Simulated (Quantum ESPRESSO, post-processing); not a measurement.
# SrZrO3, cubic perovskite type, strained in the (001) plane, stepped through biaxial strain in the plane, part 8 of 8

Aim: how the results for SrZrO3, cubic perovskite type, strained in the (001) plane change with biaxial strain in the plane.

Quantum ESPRESSO 7.5; plane-wave DFT, PBE, GBRV ultrasoft pseudopotentials.

So far. Step 9 (Relaxing cell and ions, 3 %):  The last row is no step: it is a fresh SCF in the final cell with a new plane-wave basis, +1 meV from the row before. Step 12 (Variable-cell relaxation, 4 %):  The last row is no step: it is a fresh SCF in the final cell with a new plane-wave basis, +1 meV from the row before.

The structure was built from a prototype and need not be the compound's stable phase.

## 14. Complex band structure, 4 %

Level of this step: complex band structure by pwcond; plane-wave DFT, PBE, GBRV ultrasoft pseudopotentials (Quantum ESPRESSO).

m8.cbs.in

```
&inputcond
  outdir = './out'
  prefixl = 'm8.scf'
  band_file = 'm8.cbs'
  ikind = 0
  ewind = 4.0
  epsproj = 1e-05
  nz1 = 7
  energy0 = 5.55
  denergy = -0.15
/
3
  0.00000000 0.00000000 1.00000000
  0.50000000 0.00000000 1.00000000
  0.50000000 0.50000000 1.00000000
45
```

The run is started by

```console
OMP_NUM_THREADS=1 mpirun -n 4 pwcond.x -in m8.cbs.in > m8.cbs.out
```

The log of the run:

```text
[banner, memory and clock lines left out]
Program PWCOND v.7.5 starts
[citation notice left out]

[...]
./out/m8.scf.save/

[...]
negative rho (up, down):  1.302E-01 0.000E+00
     Reading collected, re-writing distributed wavefunctions

===== INPUT FILE containing the left lead =====

     GEOMETRY:

     lattice parameter (alat)  =       8.1982  a.u.
     the volume                =     521.1084 (a.u.)^3
     the cross section         =      67.2110 (a.u.)^2
     l of the unit cell        =       0.9457 (alat)
[...]
0.1499148  -0.0000000  -0.9000000
 Left moving states:
   k1(2pi/a)   k2(2pi/a)   E-Ef (eV)
   0.0541629   0.0000000  -0.9000000
  -0.1499147  -0.0000000  -0.9000000
  -0.1499147  -0.0000000  -0.9000000

---  E-Ef =   -1.0500000  k =    0.5000000   0.5000000
---  ie =         45  ik =          3
 Nchannels of the left tip =            3
 Right moving states:
   k1(2pi/a)   k2(2pi/a)   E-Ef (eV)
  -0.0842245   0.0000000  -1.0500000
   0.1180409  -0.0000000  -1.0500000
   0.1180409  -0.0000000  -1.0500000
 Left moving states:
   k1(2pi/a)   k2(2pi/a)   E-Ef (eV)
   0.0842245   0.0000000  -1.0500000
  -0.1180409  -0.0000000  -1.0500000
  -0.1180409  -0.0000000  -1.0500000

[...]
```

Elapsed: 2.9 min, on 4 MPI ranks of Arm Neoverse V1, shared host; peak memory 0.3 GiB; 12 min of CPU time.

K across = (0, 0) in the cell's reciprocal vectors; values within 0.0025 1/Å of each other count once, columns are sorted by size at each energy, a dash where no further value was kept. Im kz of the slowest decaying states against energy, zero at the highest filled level of the SCF mesh:

```
energy (eV)  decay 1 (Å⁻¹)  decay 2 (Å⁻¹)  decay 3 (Å⁻¹)
      -1.05          0.281           0.84          0.928
      -0.60          0.216          0.272          0.323
      -0.30           0.03            0.2           0.33
       0.00          0.137          0.284          0.392
       0.15          0.163          0.302          0.414
       0.45          0.201          0.323          0.443
       0.90           0.24          0.333          0.449
       1.35          0.266          0.327          0.445
       1.65          0.278          0.315          0.437
       2.10          0.285          0.291          0.417
       2.40          0.254          0.294          0.398
       2.85          0.184          0.289          0.339
       3.15          0.097          0.271          0.348
       3.60          0.204          0.209           0.33
       4.05          0.304          0.353          0.386
       4.35          0.243          0.306          0.329
       4.80          0.193          0.312          0.451
       5.10          0.301          0.448          0.684
       5.55          0.281          0.421          0.652
```

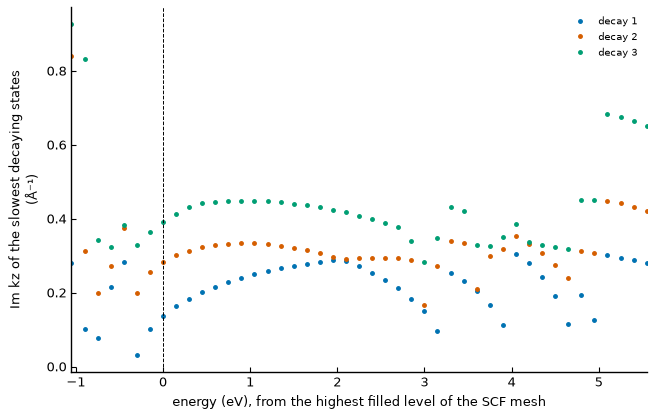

Im kz of the slowest decaying states against energy.

## 15. The series side by side

The series in one table, energies over the lowest:

```
biaxial strain in the plane  energy (eV)  gap on the mesh (eV)  peak of the slowest decay at Γ (1/Å)  energy of that peak over the valence top (eV)  peak of the slowest decay at (1/2, 0) (1/Å)  peak of the slowest decay at (1/2, 1/2) (1/Å)
                       -4 %       0.2977                  3.31                                 0.291                                           2.25                                        0.332                                              -
                       -3 %       0.1629                 3.319                                  0.29                                           2.25                                         0.33                                              -
                       -2 %       0.0710                 3.326                                 0.289                                            2.1                                        0.326                                              -
                       -1 %       0.0179                 3.331                                 0.289                                            2.1                                        0.325                                              -
                        0 %       0.0000                 3.333                                 0.289                                            2.1                                        0.323                                              -
                        1 %       0.0141                 3.252                                  0.29                                            2.1                                        0.319                                              -
                        2 %       0.0571                 3.178                                  0.29                                            2.1                                        0.318                                          0.347
                        3 %       0.1263                 3.108                                 0.287                                           1.95                                        0.317                                          0.345
                        4 %       0.2191                 3.044                                 0.287                                           1.95                                        0.313                                          0.344
```

## 16. Worked from the printed numbers

Within ±2 % E = 160.1 eV × ε². With E = V M ε² for equal strain along both axes, M = 160.1/72.59 Å³ × 160.2 = 353 GPa.

## 17. What came out

```
gap on the mesh, at -4 % and at 4 %                          : 3.31, 3.04 eV
peak of the slowest decay at Γ, at -4 % and at 4 %           : 0.29, 0.29 1/Å
energy of that peak over the valence top, at -4 % and at 4 % : 2.25, 1.95 eV
peak of the slowest decay at (1/2, 0), at -4 % and at 4 %    : 0.33, 0.31 1/Å
biaxial modulus, with c free                                 : 353 GPa
```

What this shows: The series holds 9 members (PBE, GBRV ultrasoft). From -4 % to 4 % the gap on the mesh goes from 3.31 to 3.04 eV by way of 3.33 at 0 %. Strain of either sign splits the degenerate band edges, which is one way to get a peak at zero. From -4 % to 4 % the peak of the slowest decay at Γ goes from 0.29 to 0.29 1/Å, not quite steadily. From -4 % to 4 % the energy of that peak over the valence top falls from 2.25 to 1.95 eV. From -4 % to 4 % the peak of the slowest decay at (1/2, 0) falls from 0.33 to 0.31 1/Å. Atoms keep their symmetric sites, so polar or tilted distortions are left out; semilocal gaps and decay constants are too small; no spin-orbit coupling; three points across.

[Logs are printed without paths, hosts, clocks, repeated set-up lines and the standing remarks that a program may print on its own settings, such as how far it seeks lower states.]

[Hosts, paths, dates, database ids (printed as entryN), source tags and the programs' standing remarks are cut or masked in the printed files.]

[Maps of the electrostatic potential energy from the unnamed code leave out the sawtooth potential of an applied field or a dipole correction, so their vacuum need not be flat; planar profiles and work functions include it.]
